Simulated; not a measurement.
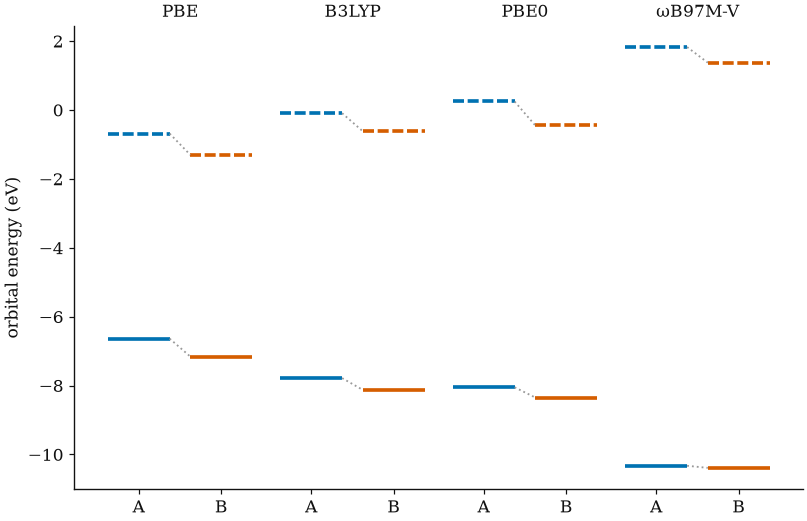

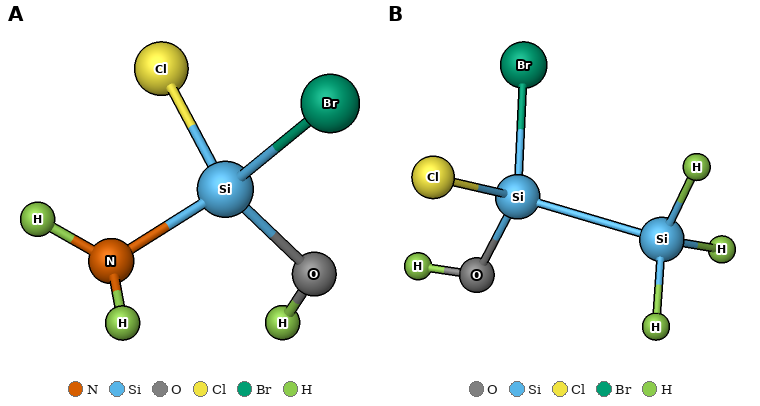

One change: A, SiNH₃OBrCl (SMILES N[Si@@](O)(Cl)Br), becomes B, Si₂H₄OBrCl (SMILES O[Si@]([SiH3])(Cl)Br). NH₂ on Si is replaced by SiH₃. HOMO (solid) and LUMO (dashed) computed in def2-TZVPP at PBE0-D4/def2-TZVP geometries, both minima by their frequencies, gas phase. Empty levels above zero depend strongly on the basis.

Q: What does the change do to HOMO and LUMO?

A: PBE: the HOMO falls by 0.52 eV, the LUMO falls by 0.62 eV, and the separation goes from 5.95 to 5.86 eV. B3LYP: the HOMO falls by 0.34 eV, the LUMO falls by 0.53 eV, and the separation goes from 7.69 to 7.51 eV. PBE0: the HOMO falls by 0.30 eV, the LUMO falls by 0.70 eV, and the separation goes from 8.30 to 7.90 eV. ωB97M-V: the HOMO falls by 0.06 eV, the LUMO falls by 0.45 eV, and the separation goes from 12.16 to 11.76 eV.

Q: Do the functionals agree on the effect?

A: They agree on the direction for both levels; the HOMO shift lies between −0.52 and −0.06 eV and the LUMO shift between −0.70 and −0.45 eV, while the separations themselves differ by up to 6.2 eV between functionals.
